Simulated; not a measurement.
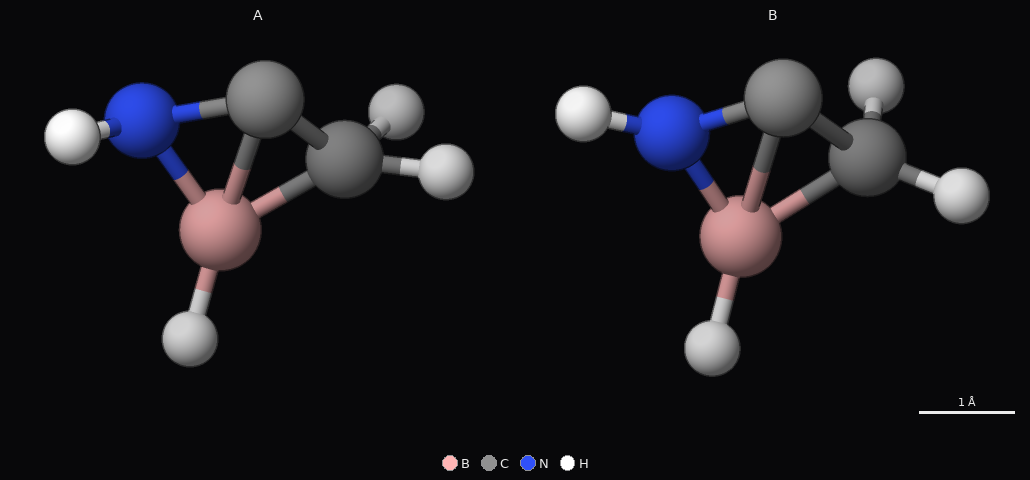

Two geometries of C₂H₄BN, drawn at one scale. One is the start of a relaxation, the other its converged end. Style: ball-and-stick. Shown from a free direction.

The calculation used an electronic-structure code, RKS PBE-D4/def2-SVP. (force threshold 0.03 eV/Å; at most 250 steps)

### Which of the two is the end point?

Structure B is the relaxed one. It is one of the separated reactants of a reaction. Over 8 geometry steps the energy falls by 220.3 kJ/mol. The largest force component goes from 5.5 to 0.013 eV/Å. An H atom moves most after the best rigid fit: 0.48 Å. Largest moves by element: H 0.48 Å, N 0.23 Å, C 0.16 Å, B 0.10 Å. Among the contacts that change: C–C 1.360 → 1.550 Å, B–C 1.774 → 1.948 Å, B–C 1.513 → 1.575 Å, C–N 1.420 → 1.360 Å. Among the angles between lasting bonds that change: H–C–H 65.2° → 110.9°, B–N–H 119.1° → 139.6°, B–C–H 143.4° → 125.8°. The run took 12 s on 2 threads of Arm Neoverse V1, on a shared host.
